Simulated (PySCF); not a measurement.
## C₁₇H₃₈Si₁₇: NMR shielding calculation

The run: NMR shielding calculation of C₁₇H₃₈Si₁₇. Method and program: GIAO KT3/pcSseg-1 NMR shielding, non-relativistic, gas phase (PySCF 2.14.0).

The geometry comes from this level: GFN2-xTB. Figures and captions count atoms from 1; the log counts them from 0 in places.

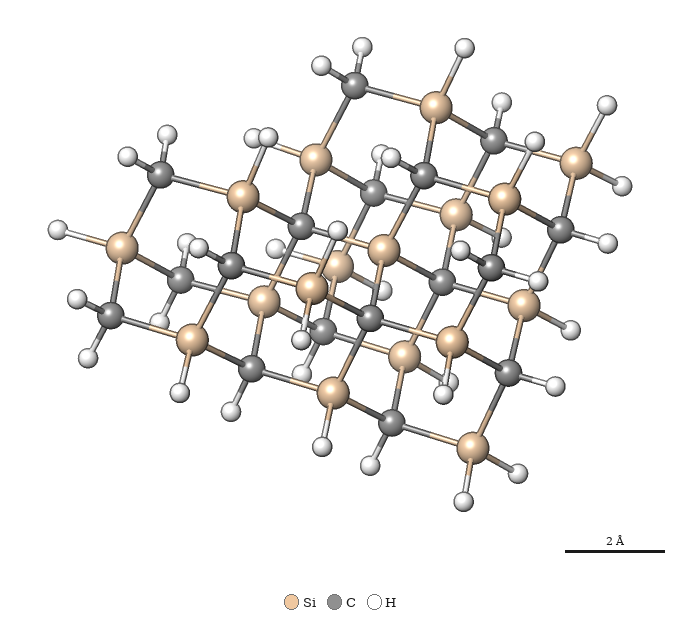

**Figure 1.** The input geometry (ball-and-stick view, seen at a tilt).

## The input
```
{"job": {"kind": "nmr", "xc": "KT3", "basis": "pcSseg-1", "pop": false}, "charge": 0, "multiplicity": 1}
Si    -1.658290     0.060471     1.753090
Si     0.560396    -2.152056     1.749110
Si    -1.653830    -2.154091    -0.455080
Si     0.554907     0.054567    -0.448159
C     -0.556954    -1.060674    -1.555732
C     -0.527165    -3.235779     0.628377
C     -2.743111    -1.026911     0.619643
Si    -1.648913     0.035867    -2.660299
Si     0.546391    -2.155822    -2.650108
Si     0.544457     0.033687    -4.871446
Si     0.541582    -4.362591    -0.445854
Si    -3.867377     0.021693    -0.477339
Si     0.542893     0.030373     3.977119
C     -0.529049    -1.039095     2.834956
Si     0.547262     2.250261     1.772938
Si    -1.657657     2.247141    -0.458578
C     -0.569619     3.322915    -1.581549
C     -0.552217     1.172654     0.655061
C     -2.739125     1.110025    -1.532699
Si     0.555316     2.255349    -2.675398
C     -0.524284     1.118188    -3.751231
Si    -1.669585     2.261821     3.995996
C     -0.547694     3.324318     2.897216
C     -0.560196     1.143890     5.057765
C     -2.735178     1.142616     2.899644
Si     2.750431     0.028982     1.774587
Si     2.754104    -2.157907    -0.437059
C      3.829287    -1.080263    -1.570896
C      1.621734    -3.240548    -1.515346
C      1.667523    -1.051425     0.661321
Si     2.763619     0.043976    -2.669682
C      1.626392    -1.034041    -3.746860
C      1.640516     1.133395    -1.598714
C      1.623758     1.105535     2.846974
H      1.394939    -3.028322     2.622113
H     -2.530154    -3.033703    -1.282482
H     -1.154893    -3.861196     1.261644
H     -3.371188    -1.657074     1.248020
H     -2.520007    -0.798008    -3.537482
H     -0.280307    -3.036365    -3.524921
H     -0.294681    -0.806510    -5.750246
H      1.380524     0.868541    -5.759146
H     -0.296524    -5.242654    -1.286699
H      1.375668    -5.250193     0.391497
H     -4.721029    -0.831386    -1.330367
H     -4.795592     0.846885     0.326278
H      1.377040    -0.817444     4.869389
H     -1.160807    -1.678752     3.450876
H      1.438709     3.160878     0.996632
H     -2.550408     3.148797     0.327099
H      0.029137     3.993412    -0.972787
H     -1.196732     3.953182    -2.206404
H     -3.368185     1.738198    -2.162103
H      1.391529     3.140328    -3.532085
H     -1.158000     1.740680    -4.381879
H     -2.516357     3.120438     4.863918
H     -1.148404     3.990048     2.284536
H      0.077034     3.960138     3.519535
H     -1.171967     0.530142     5.714127
H      0.063644     1.752525     5.707745
H     -3.364957     0.511651     3.522270
H     -3.408631     1.746401     2.299225
H      3.620949    -0.807914     2.629585
H      3.665596     0.905278     1.005777
H      3.635375    -3.024677     0.393480
H      4.502251    -0.479720    -0.966164
H      4.456455    -1.712377    -2.194465
H      2.250725    -3.870625    -2.143302
H      3.653423     0.875939    -3.525520
H      2.248379    -1.669625    -4.376112
H      2.270509     1.762326    -0.972514
H      2.258878     1.730258     3.473744
```

The first line tells a small driver script what to run in PySCF; the rest is the geometry in Å.

Run as:
```bash
OMP_NUM_THREADS=4 python <driver script> task.json out
```

## Log
```
start: PBE on a coarse grid of 63342 points
cycle   1  E = -5587.8562077548  dE =  4.650e+00  |g| = 1.857e+00  |ddm| = 9.508e+00
cycle   2  E = -5585.9051419283  dE =  1.951e+00  |g| = 3.200e+00  |ddm| = 5.930e+00
cycle   3  E = -5588.5148897912  dE = -2.610e+00  |g| = 8.321e-01  |ddm| = 5.430e+00
cycle   4  E = -5588.7057911793  dE = -1.909e-01  |g| = 1.816e-01  |ddm| = 1.948e+00
cycle   5  E = -5588.7122448570  dE = -6.454e-03  |g| = 1.034e-01  |ddm| = 4.492e-01
cycle   6  E = -5588.7151765538  dE = -2.932e-03  |g| = 1.781e-02  |ddm| = 1.749e-01
cycle   7  E = -5588.7152511266  dE = -7.457e-05  |g| = 7.301e-03  |ddm| = 3.751e-02
final grid: 508704 points
cycle   8  E = -5642.7813193173  dE = -1.332e-01  |g| = 5.025e-01  |ddm| = 1.782e+00
cycle   9  E = -5642.7900101043  dE = -8.691e-03  |g| = 2.479e-01  |ddm| = 6.766e-01
cycle  10  E = -5642.7938174306  dE = -3.807e-03  |g| = 5.683e-02  |ddm| = 2.736e-01
cycle  11  E = -5642.7946452670  dE = -8.278e-04  |g| = 1.559e-02  |ddm| = 9.532e-02
cycle  12  E = -5642.7947114235  dE = -6.616e-05  |g| = 3.343e-03  |ddm| = 3.475e-02
cycle  13  E = -5642.7947172180  dE = -5.794e-06  |g| = 1.348e-03  |ddm| = 8.525e-03
cycle  14  E = -5642.7947163777  dE =  8.403e-07  |g| = 4.462e-04  |ddm| = 2.768e-03
cycle  15  E = -5642.7947171733  dE = -7.955e-07  |g| = 1.636e-04  |ddm| = 1.069e-03
cycle  16  E = -5642.7947194490  dE = -2.276e-06  |g| = 4.544e-05  |ddm| = 3.481e-04
converged SCF energy = -5642.7947194490

GIAO shielding tensors (ppm)
atom      isotropic    diamagn.    paramagn.     s11        s22        s33       span
  0 Si     369.726     883.712    -513.987    361.974    371.542    375.660     13.687
  1 Si     381.520     885.722    -504.202    355.334    389.071    400.154     44.820
  2 Si     381.446     885.896    -504.450    355.557    388.635    400.146     44.589
  3 Si     371.103     882.453    -511.349    364.523    373.633    375.155     10.632
  4 C      169.405     266.637     -97.232    167.091    169.127    171.997      4.906
  5 C      181.675     265.265     -83.591    172.890    174.780    197.353     24.463
  6 C      176.698     265.212     -88.515    165.596    177.101    187.396     21.800
  7 Si     380.217     885.939    -505.722    354.335    387.748    398.569     44.234
  8 Si     380.033     885.638    -505.605    352.842    387.752    399.505     46.663
  9 Si     403.202     883.125    -479.923    375.989    384.295    449.322     73.333
 10 Si     403.396     884.205    -480.809    376.941    383.880    449.368     72.427
 11 Si     405.845     885.474    -479.629    377.776    385.715    454.044     76.268
 12 Si     380.221     884.799    -504.579    353.536    385.441    401.686     48.150
 13 C      172.939     265.432     -92.493    168.012    170.005    180.800     12.788
 14 Si     385.937     886.947    -501.010    355.627    394.379    407.805     52.178
 15 Si     387.270     886.717    -499.447    357.529    396.768    407.513     49.984
 16 C      181.730     261.228     -79.498    175.446    181.092    188.652     13.206
 17 C      165.178     266.971    -101.793    159.964    161.817    173.752     13.788
 18 C      182.849     266.076     -83.227    172.465    178.371    197.711     25.246
 19 Si     379.982     885.852    -505.870    353.518    384.011    402.418     48.900
 20 C      183.320     265.167     -81.846    172.863    179.098    198.000     25.138
 21 Si     382.454     884.238    -501.784    357.635    392.248    397.481     39.846
 22 C      183.605     260.967     -77.362    179.047    183.258    188.510      9.463
 23 C      179.671     258.217     -78.546    171.598    181.272    186.143     14.545
 24 C      177.706     260.615     -82.909    171.729    178.418    182.970     11.241
 25 Si     407.222     887.340    -480.117    373.417    390.972    457.278     83.860
 26 Si     383.490     885.073    -501.583    359.077    386.586    404.807     45.730
 27 C      181.038     260.056     -79.018    174.969    179.925    188.221     13.252
 28 C      183.325     265.624     -82.299    173.813    177.704    198.456     24.643
 29 C      175.053     267.417     -92.364    168.421    177.067    179.672     11.251
 30 Si     380.675     885.235    -504.560    354.095    384.938    402.993     48.898
 31 C      183.344     265.434     -82.090    172.900    178.943    198.189     25.289
 32 C      175.974     264.260     -88.286    174.756    175.990    177.177      2.421
 33 C      184.557     266.593     -82.036    176.467    178.210    198.995     22.528
 34 H       26.339      34.599      -8.259     22.633     24.845     31.539      8.906
 35 H       26.308      34.495      -8.187     22.937     24.549     31.440      8.503
 36 H       32.225      33.944      -1.719     26.694     29.723     40.258     13.563
 37 H       32.158      35.449      -3.291     28.269     28.958     39.248     10.979
 38 H       26.369      34.008      -7.639     22.969     24.750     31.386      8.418
 39 H       26.359      33.582      -7.223     23.057     24.682     31.337      8.279
 40 H       26.938      28.426      -1.488     23.396     24.066     33.351      9.955
 41 H       26.993      28.006      -1.013     23.041     24.123     33.814     10.773
 42 H       26.927      29.484      -2.557     23.337     24.028     33.416     10.078
 43 H       26.936      29.418      -2.482     23.200     24.059     33.549     10.349
 44 H       27.007      30.615      -3.608     23.432     24.007     33.580     10.148
 45 H       26.792      31.268      -4.476     22.756     25.092     32.528      9.772
 46 H       26.369      31.440      -5.071     22.026     24.751     32.329     10.303
 47 H       31.887      36.593      -4.705     27.482     30.039     38.141     10.659
 48 H       26.099      35.526      -9.427     22.896     26.056     29.344      6.448
 49 H       26.156      35.736      -9.580     22.667     25.441     30.359      7.692
 50 H       31.203      35.095      -3.892     26.280     30.136     37.193     10.914
 51 H       31.846      31.989      -0.143     27.518     28.274     39.746     12.228
 52 H       32.277      33.062      -0.785     26.943     29.110     40.778     13.835
 53 H       26.330      31.585      -5.254     22.348     24.008     32.635     10.287
 54 H       32.264      31.742       0.522     26.557     29.377     40.857     14.301
 55 H       26.421      27.636      -1.216     22.567     22.948     33.747     11.181
 56 H       31.287      34.534      -3.247     25.979     30.500     37.381     11.402
 57 H       31.864      31.095       0.768     27.604     28.067     39.920     12.316
 58 H       31.703      29.719       1.984     27.379     28.353     39.377     11.998
 59 H       31.688      28.670       3.018     27.457     28.026     39.581     12.124
 60 H       31.871      33.283      -1.412     27.507     29.450     38.657     11.150
 61 H       30.773      36.216      -5.443     25.907     30.209     36.203     10.296
 62 H       27.171      32.934      -5.763     22.706     25.582     33.225     10.519
 63 H       26.699      34.101      -7.402     22.755     26.674     30.667      7.913
 64 H       26.549      32.524      -5.975     23.517     23.934     32.195      8.678
 65 H       31.228      33.610      -2.382     26.090     30.026     37.569     11.479
 66 H       31.831      30.268       1.563     27.587     28.110     39.796     12.209
 67 H       32.316      31.468       0.848     26.773     29.199     40.975     14.202
 68 H       26.349      31.075      -4.726     22.472     23.940     32.634     10.162
 69 H       32.264      30.756       1.508     26.595     29.217     40.980     14.386
 70 H       30.759      38.805      -8.047     27.494     28.649     36.134      8.640
 71 H       32.337      33.252      -0.914     26.711     29.146     41.155     14.444
```

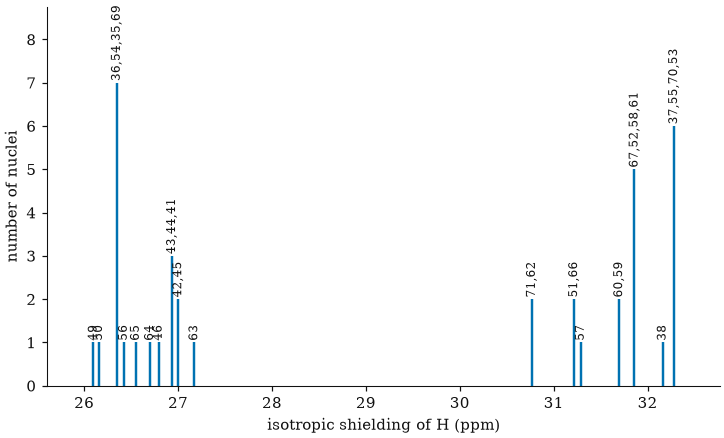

**Figure 2.** Isotropic shieldings of the hydrogen nuclei in this fixed geometry, labelled by atom number; shielding grows to the right, so chemical shift grows to the left. The least shielded is H49 (26.1 ppm), the most shielded H72 (32.3 ppm).

## Summary

| quantity | value |
| --- | --- |
| outcome | converged |
| total energy | −5642.794719 hartree |
| HOMO | −6.19 eV |
| LUMO | −1.56 eV |
| dipole moment | 1.50 D |
| isotropic shielding, Si | 369.7 to 407.2 ppm |
| isotropic shielding, C | 165.2 to 184.6 ppm |
| isotropic shielding, H | 26.1 to 32.3 ppm |
| hardware | 4 CPU threads, shared host |
| wall time | 71 s (CPU time 4.1 min) |
| peak memory | 2.8 GiB |

Hardware: 4 threads of Arm Neoverse V2. The machine was shared with other jobs.
